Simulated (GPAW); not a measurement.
## How the plane-wave cutoff moves the magnetism of linear Ir chain, spacing 2.672 A

Wanted: the cheapest choice of the plane-wave cutoff that holds the magnetic results of linear Ir chain, spacing 2.672 A.

Method: PBE; plane waves with GPAW's PAW setups, scalar-relativistic, in GPAW 26.7.0.

### 1. Starting point

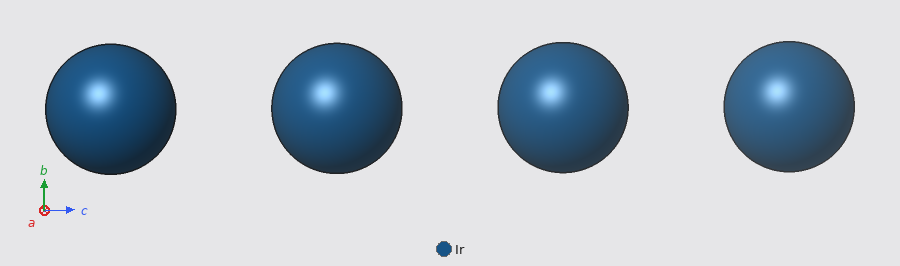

The starting structure, seen from the side, with the c axis across the page (iridium blue). 1×1×3 cells are drawn. Some periodic images of atoms are drawn too.

The cell holds 1 atom: 1 Ir. Its edges and angles: a = 12.000 Å, b = 12.000 Å, c = 2.672 Å, α = 90.0°, β = 90.0°, γ = 90.0°. model lattice. Vacuum lies along a and b. The structure's axis is c.

### 2. Rung 1 (250 eV), start ferro +

The ladder starts at a low cutoff and climbs, to see from where on the results stand still.

Input file order1.py:

```python
import json
import numpy as np
from ase import Atoms
from ase.parallel import paropen, parprint
from gpaw import GPAW

atoms = Atoms(['Ir'],
    cell=[[12.0, 0.0, 0.0],
         [0.0, 12.0, 0.0],
         [0.0, 0.0, 2.672]],
    scaled_positions=[[0.5, 0.5, 0.0]],
    pbc=True,
    magmoms=[1.0])
atoms.calc = GPAW(mode={'name': 'pw', 'ecut': 250},
    xc='PBE',
    kpts={'size': (1, 1, 10), 'gamma': True},
    occupations={'name': 'fermi-dirac', 'width': 0.05},
    convergence={'density': 1e-05, 'energy': 1e-05},
    maxiter=200,
    txt='order1.txt')
e = atoms.get_potential_energy(force_consistent=True)
res = {'free_energy': e, 'energy_sigma0': atoms.get_potential_energy(), 'fermi_energy': atoms.calc.get_fermi_level()}
res['moments'] = atoms.get_magnetic_moments().tolist()
res['total'] = atoms.get_magnetic_moment()
parprint('site moments (muB):', np.round(res['moments'], 3))
parprint(f"total moment: {res['total']:.3f} muB")
parprint(f'free energy: {e:.6f} eV')
atoms.calc.write('order1.gpw')
with paropen('results.json', 'w') as f:
    json.dump(res, f)
```

Run with:

```
$ OMP_NUM_THREADS=1 python3 order1.py > order1.log
```

Output:

```text
site moments (muB): [1.496]
total moment: 1.812 muB
free energy: -4.237984 eV

--- order1.txt ---
Input parameters:
  mode=PW(ecut=250),
  convergence={'density': 1e-05, 'energy': 1e-05},
  kpts=MonkhorstPack(size=(1, 1, 10), gamma=True),
  maxiter=200,
  occupations=Occupations(name='fermi-dirac', width=0.05),
  xc=XC(name='PBE')

Diagonalizing LCAO Hamiltonian
Converting LCAO to pw mode
        .----------------------------.
       /|                            |
      / |                            |
     /  .----------------------------.
    /  /                            /
   /  /                            /
  /  /                            /
 *  /              Ir            /
 | /                            /
 |/                            /
 *----------------------------*

Atoms  # Å, Bohr magnetons
|   | symbol |        x |        y |        z |    initial magnetic moments |
|---|--------|----------|----------|----------|-----------------------------|
| 0 |     Ir | 6.000000 | 6.000000 | 0.000000 | ( 0.0000,  0.0000,  1.0000) |

Unit cell  # Å
| periodic |         x |         y |        z |   lengths |    angles |
|----------|-----------|-----------|----------|-----------|-----------|
|      yes | 12.000000 |  0.000000 | 0.000000 | 12.000000 | 90.000000 |
|      yes |  0.000000 | 12.000000 | 0.000000 | 12.000000 | 90.000000 |
|      yes |  0.000000 |  0.000000 | 2.672000 |  2.672000 | 90.000000 |

Number of symmetries: 16

BZ-sampling:
  Number of BZ points: 10
  Number of IBZ points: 6

  Monkhorst-Pack size: [1, 1, 10]
  Monkhorst-Pack shift: [0.0, 0.0, 0.05]

Plane wave coefficients: 3483
Cutoff: 250.0 eV

Spin-components: 2 (collinear spins)
Bands:           12
Projectors:      6
Spin-degeneracy: 1
Datatype:        complex128

Parallelization:
  kpt:    1
  domain: 1
  band:   1

Density:
  Valence electrons: 15.0
  Components: 2
  Grid points: [45 45 10]
  Charge: 0.0  # |e|

Potential:
  Grid points: [45 45 10]

[... setups left out ...]
Reference energy: -484484.849336  # eV

eigensolver:
  PPCG
  Converge bands: occupied
  niter=2

density mixing:
  MSR1-Mixer
  Pratt-step length: 0.05
  Maximum mixing coefficient: 0.75
  Old densities: 10
  SVD Regularization: 0.005
  Good broyden scale: 1.0
  Trust region scale: 1.0
  Backstep threshold: 4.0
  History deletion threshold: 6.0
  Fourier metric: weight=20.0, sigma=0.015

occupation numbers:
  Fermi-Dirac:
    width: 0.0500  # eV

poisson solver:
  ecut: 2000.0  # eV

xc functional:
  name: PBE with 2 nearest neighbor stencil

convergence criteria:
- Maximum integral of absolute [dens]ity change: 1e-05 electrons / valence electron
- Maximum [total energy] change in last 3 cyles: 1e-05 eV / valence electron
- Maximum integral of absolute [eigenst]ate change: 4e-08 eV^2 / valence electron
maximum number of iterations: 200

SCF iterations
|iter     |      energy | eigst |  dens |  magmom |
|---------|-------------|-------|-------|---------|
|iter:   1|       0s |   -4.174345 | -0.51 |       |  +1.0008|
|iter:   2|       0s |   -4.161431 | -2.12 | -1.13 |  +0.9885|
|iter:   3|       1s |   -4.163717 | -2.27 | -1.18 |  +0.9759|
|iter:   4|       2s |   -4.193450 | -2.62 | -1.42 |  +1.0904|
|iter:   5|       2s |   -4.210657 | -2.87 | -1.68 |  +1.2702|
|iter:   6|       3s |   -4.217667 | -2.88 | -1.77 |  +1.4764|
|iter:   7|       3s |   -4.221002 | -2.57 | -1.98 |  +1.7953|
|iter:   8|       4s |   -4.221823 | -3.21 | -2.10 |  +1.9546|
|iter:   9|       5s |   -4.222830 | -3.30 | -2.19 |  +1.7806|
|iter:  10|       5s |   -4.222835 | -4.83 | -2.63 |  +1.8011|
|iter:  11|       6s |   -4.222810c| -5.03 | -2.98 |  +1.8112|
|iter:  12|       7s |   -4.222814c| -5.94 | -3.78 |  +1.8127|
|iter:  13|       7s |   -4.222819c| -6.78 | -4.10 |  +1.8124|
|iter:  14|       8s |   -4.222820c| -7.40c| -4.45 |  +1.8118|
|iter:  15|       8s |   -4.222820c| -7.77c| -5.14c|  +1.8118|

Converged in 15 steps
Energy contributions relative to reference atoms: (reference = -484484.849336)

Energy contributions:
  Kinetic:          -5.661119
  Coulomb:           4.679225
  Zero:              0.357715
  External:          0.000000
  Xc:               -3.583477
  Entropy:          -0.030328
  Spinorbit:         0.000000
  ----------------------------
  Free energy:      -4.237984
  Extrapolated:     -4.222820

dipole moment: (0.000003, 0.000003, -9.635565)  # |e|*Ang

Total magnetic moment: (0.000000, 0.000000, 1.811801)

Local magnetic moments
|        x |        y |        z |
|----------|----------|----------|
| 0.000000 | 0.000000 | 1.495909 |  # Ir   0

Fermi level: -5.098
Eigenvalues  # (at kpt = [0.000, 0.000, 0.000])
| band index |      eig [eV] | occ [0-1] |      eig [eV] | occ [0-1] |
|------------|---------------|-----------|---------------|-----------|
|          0 |       -53.723 |     1.000 |       -52.693 |     1.000 |
|          1 |       -53.723 |     1.000 |       -52.693 |     1.000 |
|          2 |       -53.340 |     1.000 |       -52.629 |     1.000 |
|          3 |        -9.573 |     1.000 |        -9.210 |     1.000 |
|          4 |        -6.774 |     1.000 |        -5.704 |     1.000 |
|          5 |        -6.751 |     1.000 |        -5.437 |     0.999 |
|          6 |        -6.749 |     1.000 |        -5.434 |     0.999 |
|          7 |        -4.672 |     0.000 |        -3.792 |     0.000 |
|          8 |        -4.672 |     0.000 |        -3.792 |     0.000 |
|          9 |        -1.935 |     0.000 |        -1.526 |     0.000 |
|         10 |        -1.935 |     0.000 |        -1.526 |     0.000 |
|         11 |         0.377 |     0.000 |         0.414 |     0.000 |

No gap
No difference between direct/indirect transitions
```

Wall time 11 s (1 MPI rank of Arm Neoverse V2, shared host); peak memory 0.18 GiB.

Spin moment in the augmentation sphere by atom:

| atom | spin moment in the augmentation sphere (μB) |
| --- | --- |
| Ir1 | 1.50 |

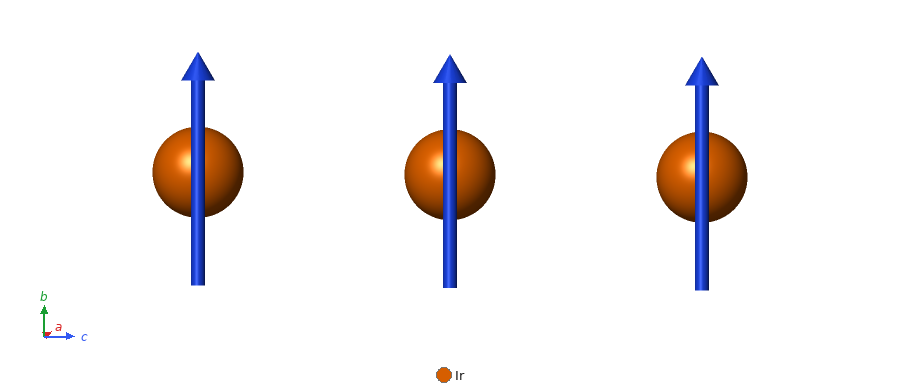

Spin moment in the augmentation sphere as arrows, the longest 1.50 μB. Up and down stand for the sign. Arrows give size and sign along the axis of quantisation, drawn up and down the page. 1×1×2 cells are drawn. Some periodic images of atoms are drawn too.

Numbers from this step:

```yaml
magnetization: 1.812 μB
final_state: ferromagnetic
```

After 15 cycles the largest moment stands at 1.50 μB.

### 3. Rung 1 (250 eV), start antiferro q=(0,0,1/2) +-

The second start gives the energy difference between the two end states, the quantity that is followed up the ladder. Its q is in fractions of the reciprocal vectors of the first run's cell.

order2.py is the script of step 2 with these lines changed:

```diff
@@ -6,12 +6,13 @@
 
-atoms = Atoms(['Ir'],
+atoms = Atoms(['Ir', 'Ir'],
     cell=[[12.0, 0.0, 0.0],
          [0.0, 12.0, 0.0],
-         [0.0, 0.0, 2.672]],
-    scaled_positions=[[0.5, 0.5, 0.0]],
+         [0.0, 0.0, 5.344]],
+    scaled_positions=[[0.5, 0.5, 0.0],
+         [0.5, 0.5, 0.5]],
     pbc=True,
-    magmoms=[1.0])
+    magmoms=[1.0, -1.0])
 atoms.calc = GPAW(mode={'name': 'pw', 'ecut': 250},
     xc='PBE',
-    kpts={'size': (1, 1, 10), 'gamma': True},
+    kpts={'size': (1, 1, 5), 'gamma': True},
     occupations={'name': 'fermi-dirac', 'width': 0.05},
@@ -19,3 +20,3 @@
     maxiter=200,
-    txt='order1.txt')
+    txt='order2.txt')
 e = atoms.get_potential_energy(force_consistent=True)
@@ -27,3 +28,3 @@
 parprint(f'free energy: {e:.6f} eV')
-atoms.calc.write('order1.gpw')
+atoms.calc.write('order2.gpw')
 with paropen('results.json', 'w') as f:
```

Run with:

```
$ OMP_NUM_THREADS=1 python3 order2.py > order2.log
```

Output:

```text
site moments (muB): [ 0.6   -0.601]
total moment: -0.000 muB
free energy: -8.217945 eV

--- order2.txt ---
Input parameters:
  mode=PW(ecut=250),
  convergence={'density': 1e-05, 'energy': 1e-05},
  kpts=MonkhorstPack(size=(1, 1, 5), gamma=True),
  maxiter=200,
  occupations=Occupations(name='fermi-dirac', width=0.05),
  xc=XC(name='PBE')

Diagonalizing LCAO Hamiltonian
Converting LCAO to pw mode
        .----------------------------.
       /|                            |
      / |                            |
     /  |                            |
    /   |                            |
   /    |                            |
  /     |                            |
 *      .----------Ir----------------.
 |     /                            /
 |    /                            /
 |   /                            /
 |  /              Ir            /
 | /                            /
 |/                            /
 *----------------------------*

Atoms  # Å, Bohr magnetons
|   | symbol |        x |        y |        z |    initial magnetic moments |
|---|--------|----------|----------|----------|-----------------------------|
| 0 |     Ir | 6.000000 | 6.000000 | 0.000000 | ( 0.0000,  0.0000,  1.0000) |
| 1 |     Ir | 6.000000 | 6.000000 | 2.672000 | ( 0.0000,  0.0000, -1.0000) |

Number of symmetries: 16

BZ-sampling:
  Number of BZ points: 5
  Number of IBZ points: 3

  Monkhorst-Pack size: [1, 1, 5]
  Monkhorst-Pack shift: [0, 0, 0]

Plane wave coefficients: 6958
Cutoff: 250.0 eV

Spin-components: 2 (collinear spins)
Bands:           22
Projectors:      12
Spin-degeneracy: 1
Datatype:        complex128

[...]
|iter:  22|      25s |   -8.150599c| -8.31c| -4.91 |  -0.0003|
|iter:  23|      26s |   -8.150599c| -8.36c| -4.88 |  -0.0003|
|iter:  24|      27s |   -8.150599c| -8.48c| -5.02c|  -0.0003|

Converged in 24 steps
Energy contributions relative to reference atoms: (reference = -968969.698671)

Energy contributions:
  Kinetic:         -17.192826
  Coulomb:          15.007903
  Zero:              0.716955
  External:          0.000000
  Xc:               -6.615286
  Entropy:          -0.134692
  Spinorbit:         0.000000
  ----------------------------
  Free energy:      -8.217945
  Extrapolated:     -8.150599

dipole moment: (0.000007, 0.000007, -19.219166)  # |e|*Ang

Total magnetic moment: (0.000000, 0.000000, -0.000339)

Local magnetic moments
|        x |        y |         z |
|----------|----------|-----------|
| 0.000000 | 0.000000 |  0.600467 |  # Ir   0
| 0.000000 | 0.000000 | -0.600720 |  # Ir   1

Fermi level: -5.121
Eigenvalues  # (at kpt = [0.000, 0.000, 0.000])
| band index |      eig [eV] | occ [0-1] |      eig [eV] | occ [0-1] |
|------------|---------------|-----------|---------------|-----------|
|          0 |       -53.961 |     1.000 |       -53.961 |     1.000 |
|        ... |               |           |               |           |
|          4 |       -52.750 |     1.000 |       -52.750 |     1.000 |
|          5 |       -52.750 |     1.000 |       -52.750 |     1.000 |
|          6 |        -9.777 |     1.000 |        -9.777 |     1.000 |
|          7 |        -7.514 |     1.000 |        -7.514 |     1.000 |
[...]
|         17 |        -1.731 |     0.000 |        -1.731 |     0.000 |
|         18 |        -1.731 |     0.000 |        -1.731 |     0.000 |
|         19 |        -1.183 |     0.000 |        -1.183 |     0.000 |
|        ... |               |           |               |           |
|         21 |         1.427 |     0.000 |         1.427 |     0.000 |

No gap
No difference between direct/indirect transitions
```

Wall time 30 s (1 MPI rank); peak memory 0.25 GiB.

Spin moment in the augmentation sphere by atom:

| atom | spin moment in the augmentation sphere (μB) |
| --- | --- |
| Ir1 | 0.600 |
| Ir2 | -0.601 |

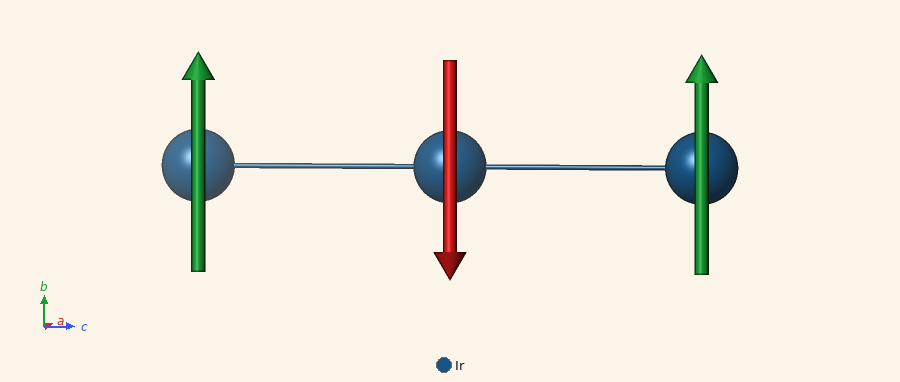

Spin moment in the augmentation sphere as arrows, the longest 0.601 μB. Up and down stand for the sign. Arrows give size and sign along the axis of quantisation, drawn up and down the page. The two directions have two colours. Some periodic images of atoms are drawn too.

This step gave:

```
magnetization : 0 μB
final state   : antiferromagnetic
```

This start lies +129.0 meV a seeded atom from the first; its largest moment is 0.601 μB.

### 4. Rung 2 (325 eV), start ferro +

order1.py is the script of step 2 with these lines changed:

```diff
@@ -13,3 +13,3 @@
     magmoms=[1.0])
-atoms.calc = GPAW(mode={'name': 'pw', 'ecut': 250},
+atoms.calc = GPAW(mode={'name': 'pw', 'ecut': 325},
     xc='PBE',
```

Run with:

```
$ OMP_NUM_THREADS=1 python3 order1.py > order1.log
```

Output:

```text
site moments (muB): [1.545]
total moment: 1.860 muB
free energy: -4.543911 eV

--- order1.txt ---
Input parameters:
  mode=PW(ecut=325),
  convergence={'density': 1e-05, 'energy': 1e-05},
  kpts=MonkhorstPack(size=(1, 1, 10), gamma=True),
  maxiter=200,
  occupations=Occupations(name='fermi-dirac', width=0.05),
  xc=XC(name='PBE')

Diagonalizing LCAO Hamiltonian
Converting LCAO to pw mode
[...]
|          3 |        -9.519 |     1.000 |        -9.136 |     1.000 |
|          4 |        -6.756 |     1.000 |        -5.658 |     1.000 |
[...]
|          8 |        -4.679 |     0.000 |        -3.760 |     0.000 |
|          9 |        -1.923 |     0.000 |        -1.505 |     0.000 |
|         10 |        -1.923 |     0.000 |        -1.505 |     0.000 |
|         11 |         0.379 |     0.000 |         0.414 |     0.000 |

No gap
No difference between direct/indirect transitions


[key lines of the parts left out:]
Free energy:      -4.543911
Converged in 15 steps
dipole moment: (0.000003, 0.000003, -9.628004)  # |e|*Ang
Fermi level: -5.080
```

It took 15 s on 1 MPI rank; peak memory 0.21 GiB.

Numbers from this step:

```
magnetization  : 1.860 μB
final state    : ferromagnetic
largest moment : 1.545 μB
```

The largest moment moves by +0.05 μB from rung 1, at 1.4 times its CPU time.

### 5. Rung 2 (325 eV), start antiferro q=(0,0,1/2) +-

order2.py is the script of step 3 with these lines changed:

```diff
@@ -14,3 +14,3 @@
     magmoms=[1.0, -1.0])
-atoms.calc = GPAW(mode={'name': 'pw', 'ecut': 250},
+atoms.calc = GPAW(mode={'name': 'pw', 'ecut': 325},
     xc='PBE',
```

Run with:

```
$ OMP_NUM_THREADS=1 python3 order2.py > order2.log
```

Output:

```text
site moments (muB): [ 0.6 -0.6]
total moment: -0.000 muB
free energy: -8.826993 eV

--- order2.txt ---
Input parameters:
  mode=PW(ecut=325),
  convergence={'density': 1e-05, 'energy': 1e-05},
  kpts=MonkhorstPack(size=(1, 1, 5), gamma=True),
  maxiter=200,
  occupations=Occupations(name='fermi-dirac', width=0.05),
  xc=XC(name='PBE')

Diagonalizing LCAO Hamiltonian
Converting LCAO to pw mode
[...]
|          7 |        -7.477 |     1.000 |        -7.477 |     1.000 |
|          8 |        -7.477 |     1.000 |        -7.477 |     1.000 |
[...]
|         18 |        -1.710 |     0.000 |        -1.710 |     0.000 |
|         19 |        -1.140 |     0.000 |        -1.140 |     0.000 |
|         20 |         0.403 |     0.000 |         0.403 |     0.000 |
|         21 |         1.448 |     0.000 |         1.176 |     0.000 |

No gap
No difference between direct/indirect transitions


[key lines of the parts left out:]
Free energy:      -8.826993
Converged in 66 steps
dipole moment: (0.000007, 0.000007, -19.196924)  # |e|*Ang
Fermi level: -5.083
```

It took 1.8 min on 1 MPI rank; peak memory 0.32 GiB.

This step gave:

| Quantity | Value |
| --- | --- |
| magnetization | 0 μB |
| final state | antiferromagnetic |
| largest moment | 0.6004 μB |

This start lies +130.4 meV a seeded atom from the first, a change of +1.4 meV since rung 1; its largest moment is 0.600 μB.

### 6. Rung 3 (400 eV), start ferro +

order1.py is the script of step 4 with these lines changed:

```diff
@@ -13,3 +13,3 @@
     magmoms=[1.0])
-atoms.calc = GPAW(mode={'name': 'pw', 'ecut': 325},
+atoms.calc = GPAW(mode={'name': 'pw', 'ecut': 400},
     xc='PBE',
```

Run with:

```
$ OMP_NUM_THREADS=1 python3 order1.py > order1.log
```

Output:

```text
site moments (muB): [1.552]
total moment: 1.867 muB
free energy: -4.645419 eV

--- order1.txt ---
Input parameters:
  mode=PW(ecut=400),
  convergence={'density': 1e-05, 'energy': 1e-05},
  kpts=MonkhorstPack(size=(1, 1, 10), gamma=True),
  maxiter=200,
  occupations=Occupations(name='fermi-dirac', width=0.05),
  xc=XC(name='PBE')

Diagonalizing LCAO Hamiltonian
Converting LCAO to pw mode
[...]
|          3 |        -9.512 |     1.000 |        -9.126 |     1.000 |
|          4 |        -6.756 |     1.000 |        -5.653 |     1.000 |
[...]
|          8 |        -4.679 |     0.000 |        -3.755 |     0.000 |
|          9 |        -1.922 |     0.000 |        -1.502 |     0.000 |
|         10 |        -1.922 |     0.000 |        -1.502 |     0.000 |
|         11 |         0.386 |     0.000 |         0.418 |     0.000 |

No gap
No difference between direct/indirect transitions


[key lines of the parts left out:]
Free energy:      -4.645419
Converged in 15 steps
dipole moment: (0.000003, 0.000003, -9.625151)  # |e|*Ang
Fermi level: -5.077
```

Elapsed: 19 s, on 1 MPI rank; peak memory 0.25 GiB.

Read from the output:

* magnetization: 1.867 μB
* final state: ferromagnetic
* largest moment: 1.552 μB

The largest moment moves by +0.01 μB from rung 2, at 1.2 times its CPU time.

### 7. Rung 3 (400 eV), start antiferro q=(0,0,1/2) +-

order2.py is the script of step 5 with these lines changed:

```diff
@@ -14,3 +14,3 @@
     magmoms=[1.0, -1.0])
-atoms.calc = GPAW(mode={'name': 'pw', 'ecut': 325},
+atoms.calc = GPAW(mode={'name': 'pw', 'ecut': 400},
     xc='PBE',
```

Run with:

```
$ OMP_NUM_THREADS=1 python3 order2.py > order2.log
```

Output:

```text
site moments (muB): [ 0.596 -0.596]
total moment: 0.000 muB
free energy: -9.030807 eV

--- order2.txt ---
Input parameters:
  mode=PW(ecut=400),
  convergence={'density': 1e-05, 'energy': 1e-05},
  kpts=MonkhorstPack(size=(1, 1, 5), gamma=True),
  maxiter=200,
  occupations=Occupations(name='fermi-dirac', width=0.05),
  xc=XC(name='PBE')

Diagonalizing LCAO Hamiltonian
Converting LCAO to pw mode
[...]
|          7 |        -7.471 |     1.000 |        -7.471 |     1.000 |
[...]
|         17 |        -1.707 |     0.000 |        -1.707 |     0.000 |
|         18 |        -1.707 |     0.000 |        -1.707 |     0.000 |
|         19 |        -1.135 |     0.000 |        -1.135 |     0.000 |
|        ... |               |           |               |           |
|         21 |         1.185 |     0.000 |         1.454 |     0.000 |

No gap
No difference between direct/indirect transitions


[key lines of the parts left out:]
Free energy:      -9.030807
Converged in 82 steps
dipole moment: (0.000007, 0.000007, -19.189677)  # |e|*Ang
Fermi level: -5.077
```

Elapsed: 2.8 min, on 1 MPI rank; peak memory 0.38 GiB.

Numbers from this step:

- magnetization: 0 μB
- final state: antiferromagnetic
- largest moment: 0.5965 μB

This start lies +130.0 meV a seeded atom from the first, a change of -0.4 meV since rung 2; its largest moment is 0.596 μB.

(Part 1 of 2 ends here.)

[Logs and program files are shortened in this print: banners, set-up blocks, solver, clock and traceback lines can be left out without a mark of their own.]

[Logs are printed without paths, hosts, clocks, repeated set-up lines and the standing remarks that a program may print on its own settings, such as how far it seeks lower states.]

[Hosts, paths, dates, database ids (printed as entryN), source tags and the programs' standing remarks are cut or masked in the printed files.]

[Where a cell is said to come from a database of computed structures, the database is the Materials Project.]
